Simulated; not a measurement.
# BN$_{3}$H$_{8}$: geometry relaxation

BN$_{3}$H$_{8}$, computed with RKS PBE0-D4/6-31G*.

The input holds or restrains some coordinates. It belongs to a series of runs on one base structure; here: pulled along the bonds that form and break, towards end B. Figures and captions count atoms from 1; the log counts them from 0 in places.

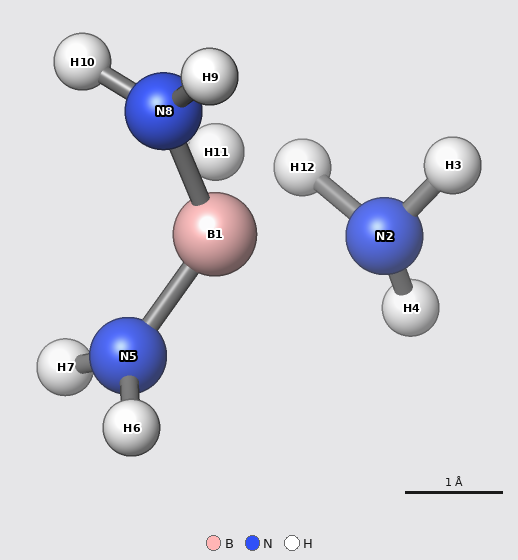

The starting structure (ball-and-stick view, seen at a tilt; atoms are numbered from 1 in the order of the input).

### Input
```yaml
crystal:
  periodic: [false, false, false]
  atoms:
    - { symbol: B, position_ang: [0.0, 0.0, 0.0] }
    - { symbol: "N", position_ang: [0.0, 0.0, 1.9] }
    - { symbol: H, position_ang: [-0.877, -0.2713, 2.43] }
    - { symbol: H, position_ang: [0.877, 0.2713, 2.43] }
    - { symbol: "N", position_ang: [1.3423, 0.0, -0.775] }
    - { symbol: H, position_ang: [1.8089, -0.9179, -1.0268] }
    - { symbol: H, position_ang: [1.7937, 0.9179, -1.0532] }
    - { symbol: "N", position_ang: [-1.3423, 0.0, -0.775] }
    - { symbol: H, position_ang: [-2.0112, -0.8164, -0.6764] }
    - { symbol: H, position_ang: [-1.5914, 0.8164, -1.4036] }
    - { symbol: H, position_ang: [-0.4335, 1.3459, 0.4698] }
    - { symbol: H, position_ang: [-0.3569, 1.1079, 1.3606] }
basis:
  gaussian: { orbitals: "6-31G*" }
hamiltonian:
  xc: pbe0
  dispersion: d4
relax:
  f_tol: 0.15
  max_steps: 25
  restrain:
    - { distance: [0, 10], at: 1.19, k: 30.0 }
    - { distance: [11, 1], at: 1.06, k: 30.0 }
    - { distance: [0, 1], at: 2.75, k: 30.0 }
    - { distance: [11, 10], at: 1.86, k: 30.0 }
```

Hardware: 1 thread of Intel Xeon (Emerald Rapids), 192 GiB of memory available, shared host.

Launch command:
```bash
dft run input.yaml --threads 1 --pin off --max-ram 2048MiB --backend cpu --events-out ev --progress --plain --runs-dir out
```

### The program's output
```
The last accepted step is kept in [file] (removed where the run ends without a failure and the disk answers)
Engine: dft, x86_64-unknown-linux-gnu
Functional definition: PBE0
  parameter a = 0.25
  parameter kappa = 0.804
  parameter beta = 0.06672455060314922
  exchange = (1 - a)*pbe_x(kappa = kappa, mu = beta*pi^2/3) + a*exact_x
  correlation = pbe_c(beta = beta)
918 factors; integrals over basis functions are off by at most 6.1e-4 eV
mean field evaluation 1: about -5256.4355 eV, gradient 7.3e1 eV
mean field evaluation 2: about -5248.4299 eV, gradient 9.3e1 eV
mean field evaluation 4: about -5266.8178 eV, gradient 3.9e0 eV
mean field evaluation 8: about -5266.8664 eV, gradient 3.9e-2 eV
mean field evaluation 16: about -5266.8664 eV, gradient 4.3e-5 eV
mean field -5266.86635931 eV, -193.5537686944 hartree, gradient 4.3e-5 eV, S^2 0.000000; 0 other end points of the search recorded, 0 dependent functions left out
the calculation of the forces begins
reference -5266.86637958 eV, -193.5537694392 hartree; 17, 17 occupied and 59, 59 virtual orbitals, 918 factors
relax step   1: F+E_penalty+E_count = -5267.01154066 eV  Δ(F+E_penalty+E_count) = +0.000e0 eV  max|allowed force component| = 3.798e0 eV/Å  E_restraint = 26.03969443 eV  max|allowed force component, restraints' pulls added| = 3.220e1 eV/Å  Δτ_max = 0.0000 Å  (26 SCF iters, accepted)
  distance B 0 - H 10 = 1.4900 Å
  distance H 11 - N 1 = 1.2829 Å
  distance B 0 - N 1 = 1.9000 Å
  distance H 11 - H 10 = 0.9252 Å
these checks for a lower state are left out or cut short: starts, cluster_reference, orbital_swaps, neighbouring_geometries, increment
918 factors; integrals over basis functions are off by at most 4.9e-4 eV
mean field -5268.07807655 eV, -193.5982984817 hartree, gradient 8.0e-5 eV, S^2 0.000000; 0 other end points of the search recorded, 0 dependent functions left out
[... from here on the field's lines of each further geometry are left out, up to the last ...]
relax step   2: F+E_penalty+E_count = -5268.22071796 eV  Δ(F+E_penalty+E_count) = -1.209e0 eV  max|allowed force component| = 4.325e0 eV/Å  E_restraint = 11.18191271 eV  max|allowed force component, restraints' pulls added| = 1.967e1 eV/Å  Δτ_max = 0.1912 Å  (30 SCF iters, accepted)
relax step   3: F+E_penalty+E_count = -5269.36285978 eV  Δ(F+E_penalty+E_count) = -1.142e0 eV  max|allowed force component| = 3.547e0 eV/Å  E_restraint = 2.82118941 eV  max|allowed force component, restraints' pulls added| = 9.695e0 eV/Å  Δτ_max = 0.1949 Å  (30 SCF iters, accepted)
relax step   4: F+E_penalty+E_count = -5270.18135425 eV  Δ(F+E_penalty+E_count) = -8.185e-1 eV  max|allowed force component| = 2.228e0 eV/Å  E_restraint = 0.17411388 eV  max|allowed force component, restraints' pulls added| = 2.595e0 eV/Å  Δτ_max = 0.1963 Å  (27 SCF iters, accepted)
relax step   5: F+E_penalty+E_count = -5270.78948422 eV  Δ(F+E_penalty+E_count) = -6.081e-1 eV  max|allowed force component| = 4.081e0 eV/Å  E_restraint = 0.03471894 eV  max|allowed force component, restraints' pulls added| = 3.754e0 eV/Å  Δτ_max = 0.1946 Å  (26 SCF iters, accepted)
relax step   6: F+E_penalty+E_count = -5271.32709687 eV  Δ(F+E_penalty+E_count) = -5.376e-1 eV  max|allowed force component| = 1.353e0 eV/Å  E_restraint = 0.02223553 eV  max|allowed force component, restraints' pulls added| = 1.353e0 eV/Å  Δτ_max = 0.1948 Å  (27 SCF iters, accepted)
relax step   7: F+E_penalty+E_count = -5271.65821555 eV  Δ(F+E_penalty+E_count) = -3.311e-1 eV  max|allowed force component| = 1.381e0 eV/Å  E_restraint = 0.01273842 eV  max|allowed force component, restraints' pulls added| = 1.381e0 eV/Å  Δτ_max = 0.1949 Å  (27 SCF iters, accepted)
relax step   8: F+E_penalty+E_count = -5271.83601094 eV  Δ(F+E_penalty+E_count) = -1.778e-1 eV  max|allowed force component| = 8.843e-1 eV/Å  E_restraint = 0.01361697 eV  max|allowed force component, restraints' pulls added| = 7.398e-1 eV/Å  Δτ_max = 0.2000 Å  (27 SCF iters, accepted)
relax step   9: F+E_penalty+E_count = -5271.91824753 eV  Δ(F+E_penalty+E_count) = -8.224e-2 eV  max|allowed force component| = 7.226e-1 eV/Å  E_restraint = 0.00964285 eV  max|allowed force component, restraints' pulls added| = 6.810e-1 eV/Å  Δτ_max = 0.1928 Å  (26 SCF iters, accepted)
relax step  10: F+E_penalty+E_count = -5271.99517191 eV  Δ(F+E_penalty+E_count) = -7.692e-2 eV  max|allowed force component| = 6.840e-1 eV/Å  E_restraint = 0.01190668 eV  max|allowed force component, restraints' pulls added| = 2.955e-1 eV/Å  Δτ_max = 0.2000 Å  (26 SCF iters, accepted)
relax step  11: F+E_penalty+E_count = -5272.00310651 eV  Δ(F+E_penalty+E_count) = -7.935e-3 eV  max|allowed force component| = 6.855e-1 eV/Å  E_restraint = 0.01297264 eV  max|allowed force component, restraints' pulls added| = 5.880e-1 eV/Å  Δτ_max = 0.1984 Å  (26 SCF iters, accepted)
relax step  12: F+E_penalty+E_count = -5272.02747863 eV  Δ(F+E_penalty+E_count) = -2.437e-2 eV  max|allowed force component| = 7.022e-1 eV/Å  E_restraint = 0.01253703 eV  max|allowed force component, restraints' pulls added| = 8.745e-2 eV/Å  Δτ_max = 0.2000 Å  (25 SCF iters, accepted)
relax step  13: F+E_penalty+E_count = -5272.00938636 eV  Δ(F+E_penalty+E_count) = +1.809e-2 eV  max|allowed force component| = 9.399e-1 eV/Å  E_restraint = 0.01306328 eV  max|allowed force component, restraints' pulls added| = 9.399e-1 eV/Å  Δτ_max = 0.1971 Å  (26 SCF iters, rejected (line search))
the calculation of the forces begins
reference -5271.89724758 eV, -193.7386504281 hartree; 17, 17 occupied and 59, 59 virtual orbitals, 918 factors
relax step  14: F+E_penalty+E_count = -5272.03230043 eV  Δ(F+E_penalty+E_count) = -4.822e-3 eV  max|allowed force component| = 8.046e-1 eV/Å  E_restraint = 0.01136848 eV  max|allowed force component, restraints' pulls added| = 1.429e-1 eV/Å  Δτ_max = 0.0958 Å  (23 SCF iters, accepted)
```

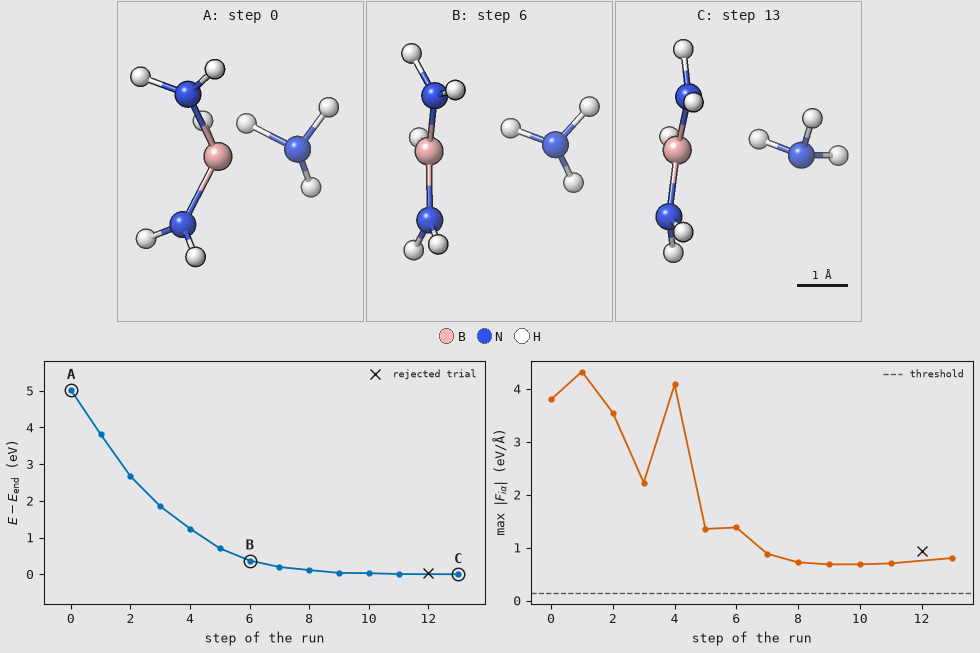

Frames of the restrained relaxation (ball-and-stick view, seen at a tilt) above the curves, on which the letters mark them (the first geometry is step 0 here and step 1 in the log).

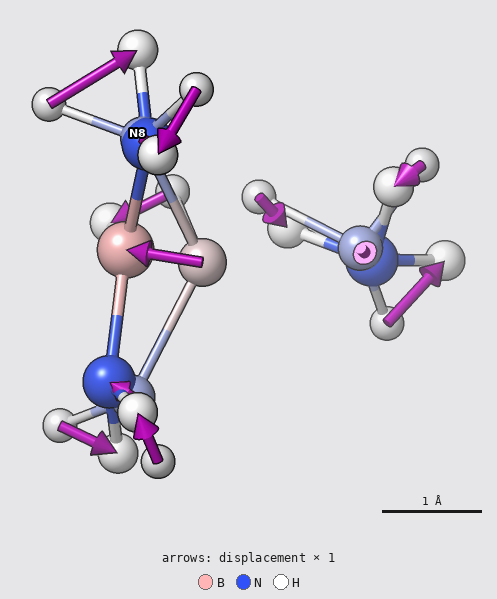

Start (faint) and end (solid) with the displacements as pink arrows, at true length (ball-and-stick view, seen at a tilt). The two geometries are laid on each other by the best rigid fit. H10 moves most after the best rigid fit: 1.06 Å. Largest moves by element: H 1.06 Å, B 0.81 Å, N 0.35 Å. Among the contacts that change: B1–H11 1.490 → 1.197 Å, N2–H12 1.283 → 1.037 Å, B1–N5 1.550 → 1.413 Å, B1–N8 1.550 → 1.417 Å. Among the angles that change: N8–B1–H11 84.6° → 117.2°, H3–N2–H4 120.0° → 106.5°, H6–N5–H7 120.0° → 112.0°. Over 13 geometry steps the energy falls by 5.021 eV. Largest force component: 3.8 eV/Å at the start, 0.8 eV/Å at the end. The line search rejected the trial step at point 12 (counted from 0) and went back. (Atoms are counted from 1 in the order of the input.)

```
  distance B 0 - H 10 = 1.1970 Å
  distance H 11 - N 1 = 1.0371 Å
  distance B 0 - N 1 = 2.7593 Å
  distance H 11 - H 10 = 1.8698 Å
918 factors; integrals over basis functions are off by at most 3.9e-4 eV
mean field -5271.89722711 eV, -193.7386496758 hartree, gradient 8.3e-5 eV, S^2 0.000000; 1 other end points of the search recorded, 0 dependent functions left out
the calculation of the forces begins
reference -5271.89724758 eV, -193.7386504281 hartree; 17, 17 occupied and 59, 59 virtual orbitals, 918 factors
Total energy: -5272.03232090 eV, -193.7436142812 hartree
Atom 0 at    -0.057776     0.566042    -0.568498 Å, force    -0.060818    -0.031228    -0.467367 eV/Å
Atom 1 at     0.176329     0.184558     2.154246 Å, force    -0.079560     0.714663    -0.135542 eV/Å
Atom 2 at    -0.699812    -0.320136     2.056014 Å, force    -0.036653    -0.027047    -0.039224 eV/Å
Atom 3 at     0.297117     0.363619     3.146651 Å, force     0.000800     0.011057     0.121169 eV/Å
Atom 4 at     1.171737     0.038805    -1.024000 Å, force    -0.084326    -0.045107     0.007525 eV/Å
Atom 5 at     1.265193    -0.932544    -1.279804 Å, force     0.013732    -0.032708    -0.029214 eV/Å
Atom 6 at     2.024040     0.411433    -0.642793 Å, force     0.098496     0.013534     0.046167 eV/Å
Atom 7 at    -1.308066    -0.072233    -0.758584 Å, force     0.040683     0.070479     0.126730 eV/Å
Atom 8 at    -1.419287    -0.967206    -1.203809 Å, force    -0.012398    -0.102225    -0.084532 eV/Å
Atom 9 at    -2.175418     0.419576    -0.627474 Å, force    -0.024759    -0.013132     0.022288 eV/Å
Atom 10 at    -0.069137     1.657823    -0.077988 Å, force    -0.003676     0.246295    -0.128181 eV/Å
Atom 11 at     0.004679     1.104063     1.706440 Å, force     0.148478    -0.804581     0.560180 eV/Å
Dipole moment:    -0.295448    -0.141835     0.106659 e Å
```

### Trajectory as extended XYZ (Å, eV, eV/Å), 9 of the 14 frames kept, from step=1 to step=14
```
12
Properties=species:S:1:pos:R:3:forces:R:3 step=1 energy=-5267.01154
B     0.0000    0.0000    0.0000   -0.5862   3.7980  -1.5565
N     0.0000    0.0000    1.9000   -0.9209  -0.0554   0.1583
H    -0.8770   -0.2713    2.4300    1.9790  -0.0769  -0.3921
H     0.8770    0.2713    2.4300   -1.6092  -1.0478  -0.6863
N     1.3423    0.0000   -0.7750   -0.8061  -0.3094   1.3595
H     1.8089   -0.9179   -1.0268   -0.6710   2.0945   0.3196
H     1.7937    0.9179   -1.0532   -0.6895  -2.1504   0.6303
N    -1.3423    0.0000   -0.7750   -0.0868  -2.3270   1.1383
H    -2.0112   -0.8164   -0.6764    0.9567   1.7964  -0.7469
H    -1.5914    0.8164   -1.4036    0.4719  -1.9117   1.4436
H    -0.4335    1.3459    0.4698    0.9956   1.6415  -2.3659
H    -0.3569    1.1079    1.3606    0.9663  -1.4519   0.6981
12
Properties=species:S:1:pos:R:3:forces:R:3 step=3 energy=-5269.36286
B    -0.0310    0.1956   -0.2940    0.1733   2.8453  -0.2224
N    -0.0286    0.0580    2.1113   -0.6260   2.1981  -3.5467
H    -0.8768   -0.2868    2.4814   -0.0128  -0.8823   1.7767
H     0.8787    0.2569    2.4710    0.1728  -0.8297   1.4470
N     1.3383   -0.0022   -0.7655   -0.7085  -0.2423   0.5599
H     1.7946   -0.8882   -1.0243   -0.4274   0.9807  -0.0926
H     1.7904    0.8817   -1.0421   -0.0155  -1.1615   0.4699
N    -1.3675   -0.0353   -0.7930   -0.4574  -1.3320  -0.2616
H    -2.0039   -0.8098   -0.6941    0.0475  -0.0770  -0.8234
H    -1.6023    0.7801   -1.3797   -0.5772  -1.0870   0.8428
H    -0.3706    1.3379    0.1259    2.0882   0.5100  -0.5931
H    -0.3116    0.9659    1.6836    0.3430  -0.9223   0.4436
12
Properties=species:S:1:pos:R:3:forces:R:3 step=4 energy=-5270.18135
B    -0.0344    0.3108   -0.4529   -0.2789   0.1987   0.1943
N    -0.0454    0.0880    2.1929   -0.5268   1.3274  -2.2282
H    -0.8796   -0.3308    2.5610    0.7465  -0.4886   1.2102
H     0.8929    0.2214    2.5332   -0.4490  -0.8195   1.0498
N     1.3272   -0.0029   -0.7670   -0.7893   0.0673   0.2755
H     1.7670   -0.8718   -1.0369   -0.2460   0.1701  -0.2458
H     1.8104    0.8478   -1.0219    0.4958  -0.3914   0.2895
N    -1.3823   -0.0692   -0.8259    0.8316  -0.2689   0.0364
H    -1.9970   -0.8519   -0.7290    0.0824  -0.3367  -0.5740
H    -1.6669    0.7467   -1.3545   -1.0875  -0.4427   0.3280
H    -0.2474    1.3945    0.0001    1.0980   1.1890  -0.4556
H    -0.3349    0.9713    1.7814    0.1232  -0.2047   0.1199
12
Properties=species:S:1:pos:R:3:forces:R:3 step=6 energy=-5271.32710
B    -0.0520    0.4608   -0.5434   -0.2183  -0.8238  -0.4856
N    -0.0659    0.0809    2.1949   -0.3397   0.5766  -1.0438
H    -0.8664   -0.2796    2.7258    0.8945   0.5629  -0.0103
H     0.8408    0.1733    2.6564   -0.8691  -0.0351   0.1599
N     1.2722    0.0056   -0.7884   -0.1949   0.6048   0.0703
H     1.6097   -0.8819   -1.1223   -0.1905  -0.0420  -0.0901
H     1.9516    0.7596   -0.8386    0.0221  -0.5725   0.2164
N    -1.3597   -0.0839   -0.8542    0.3831   1.3531   0.0409
H    -1.7884   -0.9983   -0.8879    0.4634   0.1612  -0.2333
H    -1.9541    0.7002   -1.1487   -0.1372  -0.9952   0.4959
H    -0.0808    1.5926   -0.1339   -0.0456   0.3793  -0.3794
H    -0.2974    0.9244    1.6205    0.2323  -1.1693   1.2591
12
Properties=species:S:1:pos:R:3:forces:R:3 step=7 energy=-5271.65822
B    -0.0554    0.5023   -0.5872   -0.0258  -0.5989  -0.2554
N    -0.0633    0.0496    2.1333   -0.2507   0.3243  -0.0137
H    -0.8491   -0.1961    2.7538    0.5904   0.4638  -0.3572
H     0.7889    0.1846    2.6862   -0.5302   0.0825  -0.1420
N     1.2498    0.0094   -0.8192    0.4481   0.7220  -0.0182
H     1.5411   -0.8907   -1.1659   -0.1493   0.0146  -0.0247
H     2.0106    0.6933   -0.7393   -0.4810  -0.8006   0.0595
N    -1.3363   -0.0666   -0.8661   -0.8297   1.0469  -0.1750
H    -1.6556   -1.0280   -0.9889    0.4437   0.6265  -0.1207
H    -2.0725    0.6605   -0.9990    0.7157  -1.3810   0.3945
H    -0.0773    1.6115   -0.1332   -0.0682   0.4773  -0.3375
H    -0.2712    0.9241    1.6058    0.1371  -0.9774   0.9904
12
Properties=species:S:1:pos:R:3:forces:R:3 step=9 energy=-5271.91825
B    -0.0612    0.5292   -0.5588   -0.1319  -0.1854  -0.7175
N    -0.0089    0.0462    2.1538    0.1822   0.6842   0.3464
H    -0.8770   -0.1265    2.6684    0.2728   0.0705  -0.0963
H     0.7093    0.3080    2.8520   -0.5931  -0.1277  -0.4376
N     1.2069    0.0340   -0.9379    0.3682   0.2705   0.1441
H     1.4136   -0.9020   -1.2553   -0.1096   0.0551   0.0736
H     2.0346    0.5493   -0.6466   -0.3538  -0.3714  -0.1338
N    -1.3252   -0.0773   -0.7997   -0.1573  -0.0511  -0.2629
H    -1.4702   -0.9725   -1.2763    0.0937   0.6810   0.3468
H    -2.1453    0.5259   -0.7768    0.2940  -0.5309  -0.0114
H    -0.0843    1.6467   -0.1221   -0.0204   0.2216   0.0261
H    -0.1828    0.8930    1.5797    0.1553  -0.7165   0.7226
12
Properties=species:S:1:pos:R:3:forces:R:3 step=11 energy=-5272.00311
B    -0.0510    0.5775   -0.5883   -0.3932   0.4293  -0.3170
N     0.1163    0.1126    2.1289   -0.1704   0.5782  -0.0013
H    -0.7984   -0.2945    2.3177    0.0684   0.0192  -0.0332
H     0.5025    0.3753    3.0346   -0.0253  -0.0205  -0.0019
N     1.1855    0.0609   -1.0101    0.2215  -0.3030  -0.0818
H     1.2699   -0.9227   -1.2210    0.0946  -0.0180  -0.0584
H     2.0296    0.4326   -0.6070    0.0330  -0.0139   0.0327
N    -1.3014   -0.0276   -0.8377    0.0142  -0.3041   0.0161
H    -1.3998   -0.9632   -1.2008   -0.0605   0.0109  -0.0547
H    -2.1784    0.4297   -0.6596    0.0107   0.0194   0.0388
H    -0.0867    1.6743   -0.1078    0.0632   0.2880  -0.0609
H    -0.0786    0.9989    1.6314    0.1437  -0.6855   0.5216
12
Properties=species:S:1:pos:R:3:forces:R:3 step=12 energy=-5272.02748
B    -0.0580    0.5945   -0.5817    0.0341  -0.2131  -0.3886
N     0.1664    0.1606    2.1364   -0.1944   0.5789   0.0827
H    -0.7147   -0.3515    2.1453    0.0865   0.0336  -0.0533
H     0.3623    0.4036    3.1080   -0.0231  -0.0120  -0.0754
N     1.1745    0.0457   -1.0124   -0.0112   0.0186  -0.0110
H     1.2505   -0.9304   -1.2603   -0.0170  -0.0023   0.0027
H     2.0286    0.3877   -0.6002   -0.0300   0.0279  -0.0198
N    -1.3018   -0.0588   -0.7617   -0.0303   0.0033  -0.0180
H    -1.4023   -0.9458   -1.2322    0.0164   0.0077   0.0323
H    -2.1798    0.4077   -0.6074    0.0084   0.0233  -0.0221
H    -0.0690    1.6916   -0.1028   -0.0065   0.2362  -0.0946
H    -0.0471    1.0489    1.6494    0.1671  -0.7022   0.5650
12
Properties=species:S:1:pos:R:3:forces:R:3 step=14 energy=-5272.03230
B    -0.0578    0.5660   -0.5685   -0.0608  -0.0312  -0.4674
N     0.1763    0.1846    2.1542   -0.0796   0.7147  -0.1355
H    -0.6998   -0.3201    2.0560   -0.0367  -0.0270  -0.0392
H     0.2971    0.3636    3.1467    0.0008   0.0111   0.1212
N     1.1717    0.0388   -1.0240   -0.0843  -0.0451   0.0075
H     1.2652   -0.9325   -1.2798    0.0137  -0.0327  -0.0292
H     2.0240    0.4114   -0.6428    0.0985   0.0135   0.0462
N    -1.3081   -0.0722   -0.7586    0.0407   0.0705   0.1267
H    -1.4193   -0.9672   -1.2038   -0.0124  -0.1022  -0.0845
H    -2.1754    0.4196   -0.6275   -0.0248  -0.0131   0.0223
H    -0.0691    1.6578   -0.0780   -0.0037   0.2463  -0.1282
H     0.0047    1.1041    1.7064    0.1485  -0.8046   0.5602
```

### Summary

```csv
quantity,value
outcome,converged under the restraints of the input
total energy,−5272.0323 eV
mean-field energy,−5271.8972 eV
"largest force (length of the vector) at the end, held atoms and coordinates included",0.992 eV/Å
wall time,28 s
peak memory,0.17 GiB
```
